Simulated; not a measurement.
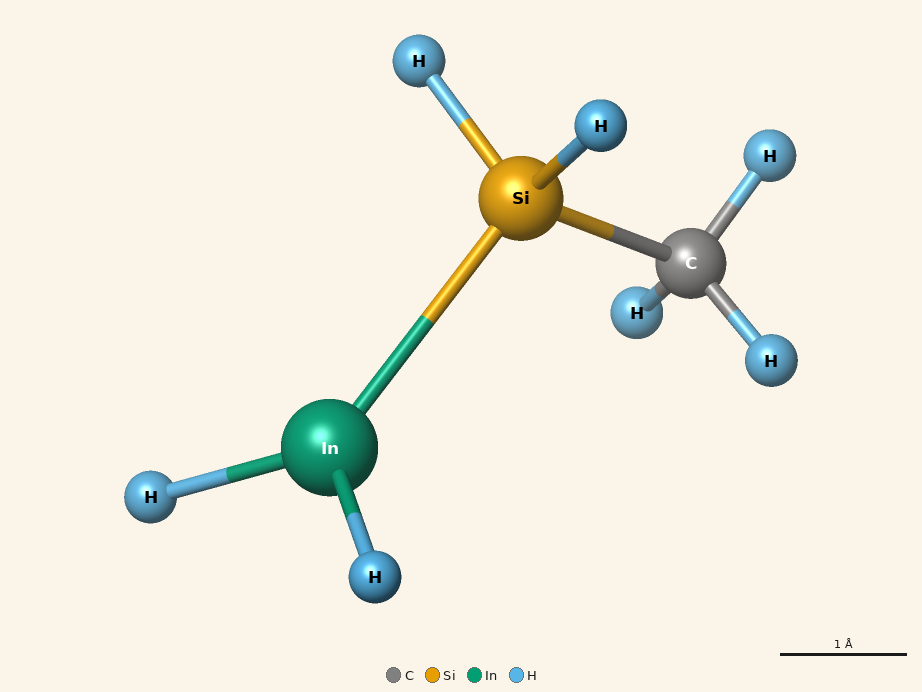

Starting geometry of the run.

Input:

```yaml
crystal:
  periodic: [false, false, false]
  atoms:
    - {symbol: C, position_ang: [-1.165419, 0.747686, -0.880413]}
    - {symbol: Si, position_ang: [-0.176490, -0.761169, -0.332522]}
    - {symbol: In, position_ang: [1.614747, -0.151097, 1.421254]}
    - {symbol: H, position_ang: [-1.914894, 0.460811, -1.621644]}
    - {symbol: H, position_ang: [-0.515273, 1.501094, -1.330291]}
    - {symbol: H, position_ang: [-1.683233, 1.205805, -0.035018]}
    - {symbol: H, position_ang: [0.465194, -1.382374, -1.528053]}
    - {symbol: H, position_ang: [-1.113410, -1.781011, 0.223440]}
    - {symbol: H, position_ang: [1.271037, -0.163064, 3.120171]}
    - {symbol: H, position_ang: [3.217731, 0.323309, 0.963066]}
basis:
  gaussian: {orbitals: def2-SVP}
hamiltonian: {xc: {name: BLYP}, dispersion: d3bjatm}
md: {timestep: 1 fs, n_steps: 50, ensemble: nvt_nose_hoover, temperature: 300, initial_velocities: maxwell_boltzmann, seed: 587}
```

Command:

```sh
dft run in.yaml --threads 2 --pin off --events-out ev --progress --plain --max-ram 4352MiB
```

Result (its end):

```
mean field -14195.89570301 eV, -521.6895447620 hartree, gradient 2.2e-5 eV, S^2 0.000000; 1 other end points of the search recorded, 0 dependent functions left out
the calculation of the forces begins
reference -14195.89610290 eV, -521.6895594575 hartree; 24, 24 occupied and 69, 69 virtual orbitals, 1076 factors
md step    50: t =    50.00 fs  T =   194.3 K  F+E_penalty+E_count = -14196.30791187 eV  E_kin = 0.200926 eV  conserved = -14196.12762006 eV  (26 SCF iters, 3 dispersion substeps)
Total energy: -14196.30831176 eV, -521.7047078538 hartree
Atom 0 at    -1.161197     0.756320    -0.925629 Å, force    -1.363906     0.973737     0.314455 eV/Å
Atom 1 at    -0.219640    -0.773211    -0.359777 Å, force     0.048786     0.511922     1.496208 eV/Å
Atom 2 at     1.625584    -0.150245     1.434666 Å, force     0.246450     0.074757    -0.115893 eV/Å
Atom 3 at    -1.891625     0.454496    -1.719479 Å, force     0.037124     0.038752     0.281481 eV/Å
Atom 4 at    -0.546747     1.550231    -1.409274 Å, force     0.183886    -0.232742     0.244810 eV/Å
Atom 5 at    -1.765136     1.265619    -0.083518 Å, force     0.663276    -0.599653    -0.882603 eV/Å
Atom 6 at     0.339914    -1.364576    -1.535819 Å, force     0.629679    -0.718479    -1.093954 eV/Å
Atom 7 at    -1.072364    -1.781093     0.347950 Å, force    -0.310329    -0.032318    -0.183510 eV/Å
Atom 8 at     1.489358    -0.494320     3.194029 Å, force     0.063027     0.104276    -0.342364 eV/Å
Atom 9 at     3.091247     0.669767     0.768281 Å, force    -0.197992    -0.120253     0.281369 eV/Å
Dipole moment:    -0.194481     0.068595    -0.124413 e Å
```

The calculation finished and met its thresholds.

Time and hardware: the run behind this (10 atoms in its input) took 2.2 min (wall time) on 2 threads of Arm Neoverse N1. The host was shared with other jobs. The program was a development build.
